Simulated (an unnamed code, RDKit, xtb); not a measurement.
# Isomers of C4H7NO2, a sample narrowed down

A sample of isomers of C4H7NO2 is drawn. Aim: find which of them has the lowest free energy at 298.15 K, then its properties. The sample is small against all isomers, and the most stable one of this formula need not be in it.

Plan: many cheap relaxations first (GFN2-xTB), then density-functional screening, relaxation at B3LYP/def2-SVP, vibrations (at GFN2-xTB) and a final energy. The numbers are computed, not measured.

## Step 1: Candidates

Isomers were taken from a list of plausible structures; this is a sample, not all of them. That gives 14 candidates.

```csv
label,SMILES,spin
c108,C=C(NC=O)OC,singlet
c188,C/N=C\CC(=O)O,singlet
c213,C=C(OC)C(N)=O,singlet
c229,COCOCC#N,singlet
c331,C=C(CO)C(N)=O,singlet
c406,CCNC(=O)C=O,singlet
c510,COC(=O)CC=N,singlet
c541,COC(C#N)OC,singlet
c588,CCC(=O)C(N)=O,singlet
c690,C[C@H](O)C(=N)C=O,singlet
c717,CC(=O)CC(N)=O,singlet
c754,CO/C=C/C(N)=O,singlet
c792,N=CCCC(=O)O,singlet
c885,C=NCOC(C)=O,singlet
```

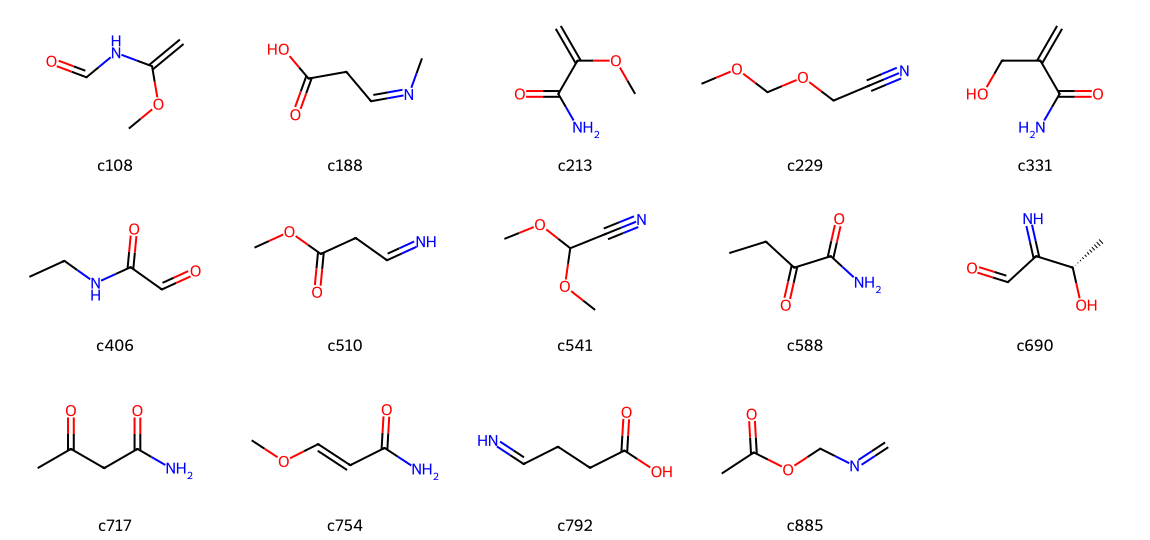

Structural formulas of the candidates.

Candidates are built by distance geometry, with a force field where one applies, in up to four conformers (letters a to d).

## Step 2: Search with GFN2-xTB

All 43 starts are relaxed the same way. One of them, c754a (taken from a list of plausible isomers, embedded by distance geometry and MMFF94), in full:

Contents of start.xyz:

```xyz
14
c754a
C      2.011377     1.009311     2.084484
C      1.825299     1.210660    -0.293048
C      0.656454     0.494840    -0.406974
C      0.096121     0.254864    -1.735372
N     -1.066008    -0.435469    -1.727232
O      2.506712     1.523176     0.799272
O      0.545492     0.748199    -2.788685
H      2.743927     1.332605     2.849046
H      1.055884     1.421631     2.301266
H      2.005062    -0.082787     2.071307
H      2.313869     1.661054    -1.156115
H      0.184125     0.056142     0.389861
H     -1.508299    -0.591274    -2.614845
H     -1.494648    -0.829074    -0.892448
```

Run with:

```
$ xtb start.xyz --gfn 2 --opt
```

Standard output, cut to the lines that bear on the results:

```text
* xtb version 6.7.1
[...]
          :  # basis functions                  35          :
[...]
          :  # electrons                        40          :
[...]
          :  Hamiltonian                  GFN2-xTB          :
[...]
          :  net charge                          0          :
          :  unpaired electrons                  0          :
[...]
   *** convergence criteria satisfied after 11 iterations ***
[...]
   *** GEOMETRY OPTIMIZATION CONVERGED AFTER 7 ITERATIONS ***
[...]
   *** convergence criteria satisfied after 3 iterations ***
[...]
         ::                     SUMMARY                     ::
         :::::::::::::::::::::::::::::::::::::::::::::::::::::
         :: total energy             -23.163210396602 Eh    ::
         :: gradient norm              0.000507107276 Eh/a0 ::
         :: HOMO-LUMO gap              3.935585306161 eV    ::
         ::.................................................::
         :: SCC energy               -23.433097626205 Eh    ::
         :: -> isotropic ES            0.055217752540 Eh    ::
         :: -> anisotropic ES          0.004253024856 Eh    ::
         :: -> anisotropic XC          0.004625490917 Eh    ::
         :: -> dispersion             -0.007805746840 Eh    ::
         :: repulsion energy           0.269887229603 Eh    ::
         :: add. restraining           0.000000000000 Eh    ::
         :: total charge              -0.000000000000 e     ::
         :::::::::::::::::::::::::::::::::::::::::::::::::::::
[...]
        20        2.0000           -0.3875287             -10.5452 (HOMO)
        21                         -0.2428986              -6.6096 (LUMO)
[...]
     #   Z          covCN         q      C6AA      α(0)
     1   6          3.653     0.028    20.410     6.488
     2   6          2.803     0.118    25.394     8.256
     3   6          2.894    -0.123    31.138     9.149
     4   6          2.756     0.282    22.230     7.721
     5   7          2.642    -0.275    27.118     7.734
     6   8          1.704    -0.231    17.827     5.701
     7   8          0.859    -0.449    22.680     6.385
     8   1          0.925     0.069     2.096     2.264
     9   1          0.924     0.049     2.335     2.390
    10   1          0.924     0.049     2.336     2.390
    11   1          0.925     0.086     1.918     2.166
    12   1          0.926     0.037     2.483     2.464
    13   1          0.860     0.188     1.170     1.694
    14   1          0.861     0.173     1.256     1.756
[...]
     #   Z sym  total        # sym  WBO       # sym  WBO       # sym  WBO
 ---------------------------------------------------------------------------
     1   6      3.942 --     8      0.980     9      0.976    10      0.976
                             6      0.976
     2   6      3.932 --     3      1.741     6      1.134    11      0.946
     3   6      3.973 --     2      1.741     4      1.039    12      0.963
                             6      0.126
     4   6      3.952 --     7      1.661     5      1.215     3      1.039
     5   7      3.352 --     4      1.215    14      0.951    13      0.945
                             7      0.188
     6   8      2.305 --     2      1.134     1      0.976     3      0.126
     7   8      1.989 --     4      1.661     5      0.188
     8   1      0.995 --     1      0.980
     9   1      0.998 --     1      0.976
    10   1      0.998 --     1      0.976
[...]
molecular dipole:
                 x           y           z       tot (Debye)
 q only:       -0.618      -0.613       1.483
   full:       -0.892      -0.825       1.709       5.330
molecular quadrupole (traceless):
[...]
          | TOTAL ENERGY              -23.163210396602 Eh   |
          | GRADIENT NORM               0.000507107276 Eh/α |
          | HOMO-LUMO GAP               3.935585306161 eV   |
           -------------------------------------------------
[...]
```

## Step 3: Distinct minima at GFN2-xTB

43 of the 43 relaxations converged; 3 ended on a minimum already found. 40 distinct structures remain, the lowest 22 here:

```csv
label,start,SMILES after,spin,energy (kcal/mol)
c717a,drawn,CC(=O)CC(N)=O,singlet,0.0
c588a,drawn,CCC(=O)C(N)=O,singlet,7.3
c588b,drawn,CCC(=O)C(N)=O,singlet,8.0
c188b,drawn,C/N=C\CC(=O)O,singlet,9.6
c188a,drawn,C/N=C\CC(=O)O,singlet,10.4
c406b,drawn,CCNC(=O)C=O,singlet,13.1
c885a,drawn,C=NCOC(C)=O,singlet,13.5
c792b,drawn,N=CCCC(=O)O,singlet,14.0
c792a,drawn,N=CCCC(=O)O,singlet,14.2
c754a,drawn,CO/C=C/C(N)=O,singlet,14.2
c792c,drawn,N=CCCC(=O)O,singlet,14.3
c108a,drawn,C=C(NC=O)OC,singlet,15.1
c885b,drawn,C=NCOC(C)=O,singlet,15.2
c792d,drawn,N=CCCC(=O)O,singlet,15.4
c754b,drawn,CO/C=C/C(N)=O,singlet,15.4
c754c,drawn,CO/C=C/C(N)=O,singlet,16.1
c213a,drawn,C=C(OC)C(N)=O,singlet,16.2
c510a,drawn,COC(=O)CC=N,singlet,16.6
c510c,drawn,COC(=O)CC=N,singlet,17.7
c510b,drawn,COC(=O)CC=N,singlet,18.8
c108b,drawn,C=C(NC=O)OC,singlet,18.9
c754d,drawn,CO/C=C/C(N)=O,singlet,19.0
```

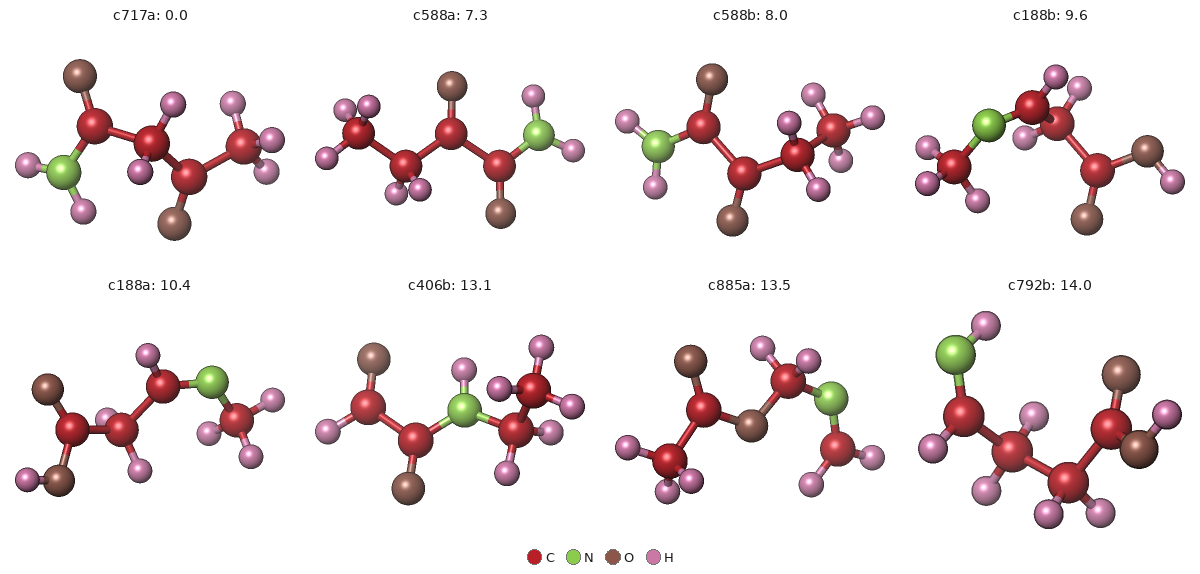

The 8 lowest minima that did not fall apart, with their GFN2-xTB energies in kcal/mol.

## Step 4: Second filter: single points

A choice of the minima (the low ones first, few conformers of a pattern, up to a cap) and the lowest that fell apart get a single point at r2SCAN-D4/def2-SVP on the tight-binding geometry, and one at HF/STO-3G for comparison. The lowest singlets are also tried as triplets at the same geometry (label ending in t). Within 30 kcal/mol but not screened, among others: c792c, c792d, c754c, c510b, c108b, c754d, c331b, c108c, c331d, c331c and 4 more. The first, c717a:

Contents of input.yaml:

```yaml
crystal:
  periodic: [false, false, false]
  atoms:
    - {symbol: C, position_ang: [0.610812, 0.072186, 0.672894]}
    - {symbol: C, position_ang: [0.874401, -1.382224, 0.925878]}
    - {symbol: C, position_ang: [-0.194695, -2.099034, 1.717255]}
    - {symbol: C, position_ang: [-0.887952, -3.120097, 0.800823]}
    - {symbol: N, position_ang: [-0.042277, -4.055497, 0.327193]}
    - {symbol: O, position_ang: [1.845026, -1.967244, 0.503369]}
    - {symbol: O, position_ang: [-2.071942, -3.082425, 0.568759]}
    - {symbol: H, position_ang: [1.386532, 0.497161, 0.041444]}
    - {symbol: H, position_ang: [-0.360120, 0.181194, 0.193037]}
    - {symbol: H, position_ang: [0.578028, 0.607384, 1.620194]}
    - {symbol: H, position_ang: [0.271537, -2.659393, 2.528901]}
    - {symbol: H, position_ang: [-0.942891, -1.415718, 2.112707]}
    - {symbol: H, position_ang: [0.953244, -3.890977, 0.376905]}
    - {symbol: H, position_ang: [-0.385110, -4.704399, -0.362649]}
basis:
  gaussian:
    orbitals: def2-SVP
scf:
  lower_state_search: off
hamiltonian:
  xc: r2scan
  dispersion: d4
```

Run with:

```
$ dft run input.yaml --threads 4 --pin off --max-ram 7830MiB --events-out events.jsonl --progress --plain --runs-dir runs
```

Standard output, cut to the lines that bear on the results:

```text
Warning: RAYON_NUM_THREADS=4 ignored (pool sized by the plan → 4); use --threads N
Functional definition: r2SCAN
  name "r2SCAN"
[...]
1496 factors; their error is unknown
[...]
mean field -9834.03231453 eV, -361.3940218126 hartree, gradient 3.8e-6 eV, S^2 0.000000; 0 other end points of the search recorded, 0 dependent functions left out
reference -9834.03232382 eV, -361.3940221539 hartree; 27, 27 occupied and 106, 106 virtual orbitals, 1496 factors
Total energy: -9834.11082038 eV, -361.3969068493 hartree
Checks for a lower state left out: stability, starts, cluster_reference, orbital_swaps, neighbouring_geometries, increment
```

It took 1.6 s on 4 threads of Arm Neoverse V1, shared host; peak memory 0.17 GiB.

Relative energies in kcal/mol, each column from its lowest structure that stays in one piece:

```csv
label,SMILES,spin,GFN2-xTB,HF/STO-3G,r2SCAN-D4/def2-SVP
c717a,CC(=O)CC(N)=O,singlet,0.0,0.0,0.0
c588a,CCC(=O)C(N)=O,singlet,7.3,0.0,1.1
c588b,CCC(=O)C(N)=O,singlet,8.0,0.4,2.6
c792a,N=CCCC(=O)O,singlet,14.2,8.7,13.5
c406b,CCNC(=O)C=O,singlet,13.1,5.0,13.8
c792b,N=CCCC(=O)O,singlet,14.0,8.9,17.0
c754a,CO/C=C/C(N)=O,singlet,14.2,18.5,21.9
c213a,C=C(OC)C(N)=O,singlet,16.2,18.2,22.1
c754b,CO/C=C/C(N)=O,singlet,15.4,18.9,23.6
c188a,C/N=C\CC(=O)O,singlet,10.4,10.8,23.8
c188b,C/N=C\CC(=O)O,singlet,9.6,11.0,23.9
c510c,COC(=O)CC=N,singlet,17.7,7.2,26.4
c885a,C=NCOC(C)=O,singlet,13.5,8.8,27.8
c510a,COC(=O)CC=N,singlet,16.6,9.3,28.1
c108a,C=C(NC=O)OC,singlet,15.1,18.5,29.5
c885b,C=NCOC(C)=O,singlet,15.2,8.0,29.8
c588at,CCC(=O)C(N)=O,triplet,–,–,61.0
c717at,CC(=O)CC(N)=O,triplet,–,–,86.4
```

Measured from c717a, GFN2-xTB misplaces c885b by 15 kcal/mol against r2SCAN-D4/def2-SVP, so minima dropped on its energies alone could hide the lowest isomer.

## Step 5: Refinement at B3LYP/def2-SVP

4 candidates are relaxed at B3LYP/def2-SVP (chosen among the lowest in one piece, one conformer a pattern). The first, c717a:

input.yaml, as its differences from that of step 4:

```diff
@@ -7,3 +7,3 @@
     - {symbol: C, position_ang: [-0.887952, -3.120097, 0.800823]}
-    - {symbol: N, position_ang: [-0.042277, -4.055497, 0.327193]}
+    - {symbol: "N", position_ang: [-0.042277, -4.055497, 0.327193]}
     - {symbol: O, position_ang: [1.845026, -1.967244, 0.503369]}
@@ -18,8 +18,5 @@
 basis:
-  gaussian:
-    orbitals: def2-SVP
-scf:
-  lower_state_search: off
-hamiltonian:
-  xc: r2scan
-  dispersion: d4
+  gaussian: {orbitals: def2-SVP}
+hamiltonian: {xc: {name: B3LYP}}
+scf: {lower_state_search: "off"}
+relax: {f_tol: 0.006}
```

Run with:

```
$ dft run input.yaml --threads 4 --pin off --max-ram 7830MiB --events-out events.jsonl --progress --plain --runs-dir runs
```

Standard output, cut to the lines that bear on the results:

```text
Warning: RAYON_NUM_THREADS=4 ignored (pool sized by the plan → 4); use --threads N
[...]
Functional definition: B3LYP
  name "B3LYP"
[...]
1492 factors; integrals over basis functions are off by at most 3.4e-4 eV
[...]
mean field -9839.42061577 eV, -361.5920382307 hartree, gradient 1.3e-6 eV, S^2 0.000000; 0 other end points of the search recorded, 0 dependent functions left out
[...]
reference -9839.42085803 eV, -361.5920471335 hartree; 27, 27 occupied and 106, 106 virtual orbitals, 1492 factors
relax step   1: F+E_penalty+E_count = -9839.42061577 eV  Δ(F+E_penalty+E_count) = +0.000e0 eV  max|allowed force component| = 7.520e-1 eV/Å  Δτ_max = 0.0000 Å  (17 SCF iters, accepted)
[...]
relax step   5: F+E_penalty+E_count = -9839.48750077 eV  Δ(F+E_penalty+E_count) = -3.436e-3 eV  max|allowed force component| = 8.473e-2 eV/Å  Δτ_max = 0.0387 Å  (22 SCF iters, accepted)
[...]
Atom 5 at     1.661604    -1.937922     0.164834 Å, force    -0.000615     0.000614     0.000571 eV/Å
Atom 6 at    -2.091800    -3.589897     1.003894 Å, force    -0.002519    -0.000431     0.000970 eV/Å
Atom 7 at     1.682411     0.582773     0.341837 Å, force     0.000328     0.000127     0.000089 eV/Å
Atom 8 at    -0.114071     0.552936     0.252538 Å, force    -0.000161     0.000549     0.000037 eV/Å
Atom 9 at     0.672660     0.537234     1.837655 Å, force     0.000295    -0.000392     0.000156 eV/Å
Atom 10 at     0.090937    -2.310310     2.492683 Å, force    -0.000195     0.000447     0.001074 eV/Å
Atom 11 at    -1.180184    -1.375964     1.698794 Å, force     0.000178    -0.000093     0.000415 eV/Å
Atom 12 at     0.932562    -3.797386     0.108614 Å, force    -0.000933     0.000419     0.000375 eV/Å
Atom 13 at    -0.343155    -4.989919    -0.146838 Å, force    -0.000450     0.001220     0.000085 eV/Å
Dipole moment:     0.374803     0.376668     0.073057 e Å
Checks for a lower state left out: stability, starts, cluster_reference, orbital_swaps, neighbouring_geometries, increment
```

Wall time 33 s (4 threads of Arm Neoverse V1, shared host); peak memory 0.33 GiB.

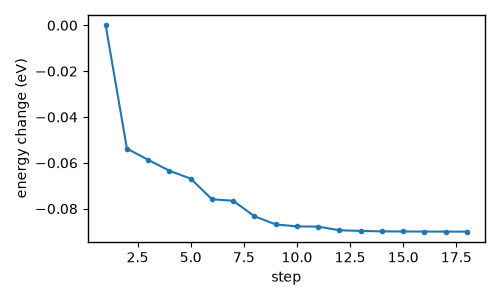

Energy along the run, all evaluated steps.

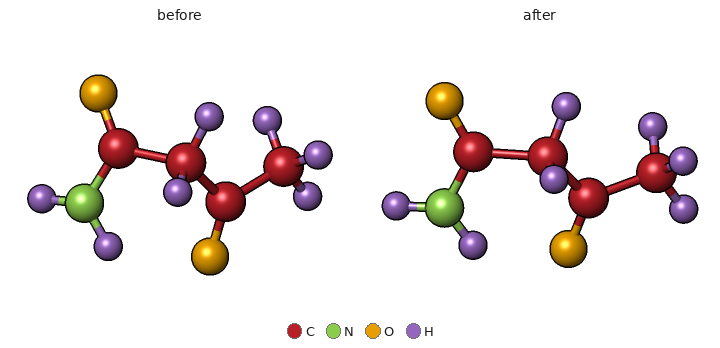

Before and after, at one scale.

After the run. Bond lengths: C1–C2 1.511 Å, C2–C3 1.524 Å, C3–C4 1.540 Å, C4–N5 1.357 Å, C2–O6 1.216 Å, C4–O7 1.216 Å, C1–H8 1.098 Å, C1–H9 1.104 Å, C1–H10 1.103 Å, C3–H11 1.107 Å, C3–H12 1.098 Å, N5–H13 1.018 Å, N5–H14 1.014 Å. Some angles: C1–C2–C3 116.4°, C1–C2–O6 121.5°, C3–C2–O6 122.1°, C2–C3–C4 118.2°, C3–C4–N5 115.2°, C3–C4–O7 120.3°, N5–C4–O7 124.4°, C2–C1–H8 110.1°, C2–C1–H9 109.4°, C2–C1–H10 110.7°.

## Step 6: The relaxed candidates

```csv
label,spin,r2SCAN-D4/def2-SVP (kcal/mol),"B3LYP/def2-SVP, relaxed (kcal/mol)",time
c717a,singlet,0.0,0.0,33 s
c588a,singlet,1.1,1.6,11 s
c406b,singlet,13.8,12.4,28 s
c792a,singlet,13.5,13.0,19 s
```

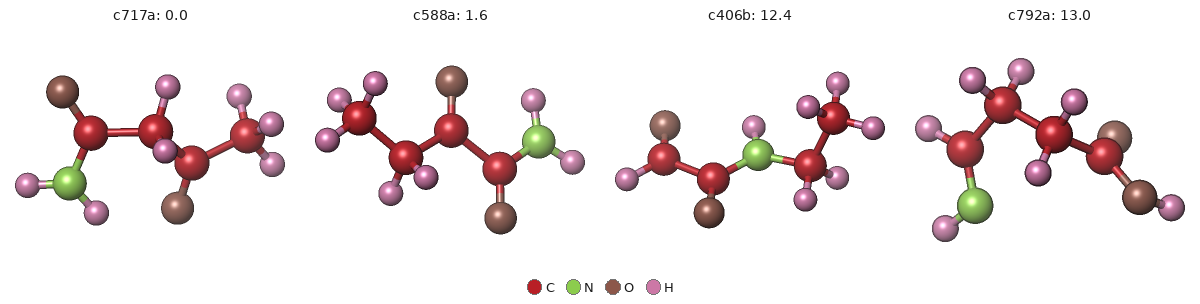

The relaxed structures, with energies at B3LYP/def2-SVP in kcal/mol.

## Step 7: Are they minima? Harmonic frequencies

The lowest few in one piece go on as finalists (c792a drops out). In this search the thermal terms come from GFN2-xTB at its own nearest minimum. The first, c717a:

Contents of start.xyz:

```xyz
14
c717a
C      0.769250     0.180210     0.799043
C      0.787045    -1.330471     0.752742
C     -0.330519    -2.044021     1.504409
C     -0.906687    -3.337053     0.897786
N      0.004540    -4.159293     0.318717
O      1.661604    -1.937922     0.164834
O     -2.091800    -3.589897     1.003894
H      1.682411     0.582773     0.341837
H     -0.114071     0.552936     0.252538
H      0.672660     0.537234     1.837655
H      0.090937    -2.310310     2.492683
H     -1.180184    -1.375964     1.698794
H      0.932562    -3.797386     0.108614
H     -0.343155    -4.989919    -0.146838
```

Run with:

```
$ xtb start.xyz --gfn 2 --ohess tight
```

Standard output, cut to the lines that bear on the results:

```text
* xtb version 6.7.1
[...]
          :  # basis functions                  35          :
[...]
          :  # electrons                        40          :
[...]
          :  Hamiltonian                  GFN2-xTB          :
[...]
          :  net charge                          0          :
          :  unpaired electrons                  0          :
[...]
   *** convergence criteria satisfied after 11 iterations ***
[...]
   *** GEOMETRY OPTIMIZATION CONVERGED AFTER 21 ITERATIONS ***
[...]
   *** convergence criteria satisfied after 3 iterations ***
[...]
         ::                     SUMMARY                     ::
         :::::::::::::::::::::::::::::::::::::::::::::::::::::
         :: total energy             -23.185869994780 Eh    ::
         :: gradient norm              0.000638516637 Eh/a0 ::
         :: HOMO-LUMO gap              3.762519682094 eV    ::
         ::.................................................::
         :: SCC energy               -23.452071957036 Eh    ::
         :: -> isotropic ES            0.065285104653 Eh    ::
         :: -> anisotropic ES          0.000781783574 Eh    ::
         :: -> anisotropic XC          0.005790203044 Eh    ::
         :: -> dispersion             -0.008249875200 Eh    ::
         :: repulsion energy           0.266201962256 Eh    ::
         :: add. restraining           0.000000000000 Eh    ::
         :: total charge              -0.000000000000 e     ::
         :::::::::::::::::::::::::::::::::::::::::::::::::::::
[...]
        20        2.0000           -0.4053473             -11.0301 (HOMO)
        21                         -0.2670772              -7.2675 (LUMO)
[...]
molecular dipole:
                 x           y           z       tot (Debye)
 q only:        0.514       0.269       0.298
   full:        0.630       0.350       0.310       1.993
molecular quadrupole (traceless):
[...]
          | TOTAL ENERGY              -23.185869994781 Eh   |
          | TOTAL ENTHALPY            -23.068262093112 Eh   |
          | TOTAL FREE ENERGY         -23.109495646053 Eh   |
          | GRADIENT NORM               0.000638541872 Eh/α |
[...]
```

## Step 8: Thermal terms of the finalists

As xtb prints them, at 298.15 K, with its own treatment of low modes:

```csv
label,SMILES,spin,lowest mode (cm⁻¹),zero-point (kcal/mol),G − E (kcal/mol)
c717a,CC(=O)CC(N)=O,singlet,45,68.2,47.9
c588a,CCC(=O)C(N)=O,singlet,46,68.1,47.6
c406b,CCNC(=O)C=O,singlet,48,68.2,47.6
```

## Step 9: Last filter: a higher level

Each finalist gets a single point at CCSD(T)/def2-SVP + MP2/def2-TZVPP - MP2/def2-SVP.

c717a, CCSD(T)/def2-SVP:

Contents of input.yaml:

```yaml
basis:
  gaussian:
    orbitals: def2-SVP
crystal:
  periodic: [false, false, false]
  atoms:
    - symbol: C
      position_ang: [0.769250, 0.180210, 0.799043]
    - symbol: C
      position_ang: [0.787045, -1.330471, 0.752742]
    - symbol: C
      position_ang: [-0.330519, -2.044021, 1.504409]
    - symbol: C
      position_ang: [-0.906687, -3.337053, 0.897786]
    - symbol: "N"
      position_ang: [0.004540, -4.159293, 0.318717]
    - symbol: O
      position_ang: [1.661604, -1.937922, 0.164834]
    - symbol: O
      position_ang: [-2.091800, -3.589897, 1.003894]
    - symbol: H
      position_ang: [1.682411, 0.582773, 0.341837]
    - symbol: H
      position_ang: [-0.114071, 0.552936, 0.252538]
    - symbol: H
      position_ang: [0.672660, 0.537234, 1.837655]
    - symbol: H
      position_ang: [0.090937, -2.310310, 2.492683]
    - symbol: H
      position_ang: [-1.180184, -1.375964, 1.698794]
    - symbol: H
      position_ang: [0.932562, -3.797386, 0.108614]
    - symbol: H
      position_ang: [-0.343155, -4.989919, -0.146838]
correlation:
  method: ccsd_t
  frozen_orbitals: {"N": 1, O: 1, C: 1, H: 0}
```

Run with:

```
$ dft run input.yaml --threads 4 --pin off --max-ram 7830MiB --events-out events.jsonl --progress --plain --runs-dir runs
```

Standard output, cut to the lines that bear on the results:

```text
Warning: RAYON_NUM_THREADS=4 ignored (pool sized by the plan → 4); use --threads N
Functional definition: HF
  name "HF"
[...]
1350 factors; integrals over basis functions are off by at most 1.1e-3 eV
[...]
mean field -9781.79032257 eV, -359.4741640188 hartree, gradient 2.1e-6 eV, S^2 0.000000; 0 other end points of the search recorded, 0 dependent functions left out
7 core orbitals not correlated: weight in the atoms' cores, before any rotation towards them, 1.000 or more for the frozen orbitals, at most 0.000 for the correlated occupied ones
reference -9781.79032257 eV, -359.4741640188 hartree; 20, 20 occupied and 106, 106 virtual orbitals, 1350 factors
second order -29.02117662 eV of doubles, -0.00000000 eV of singles
cycle   1  -29.28157322 eV  change   -2.6e-1 eV  update   1.4e-1
[...]
cycle  11  -30.28960733 eV  change    4.9e-5 eV  update   1.8e-5
perturbative correction -1.01424431 eV, -0.0372727908 hartree
Total energy: -9813.09417421 eV, -360.6245593479 hartree
```

Run time: 26 s. Hardware: 4 threads of Arm Neoverse V1, shared host; peak memory 1.1 GiB.

[end of part 1 of 2]
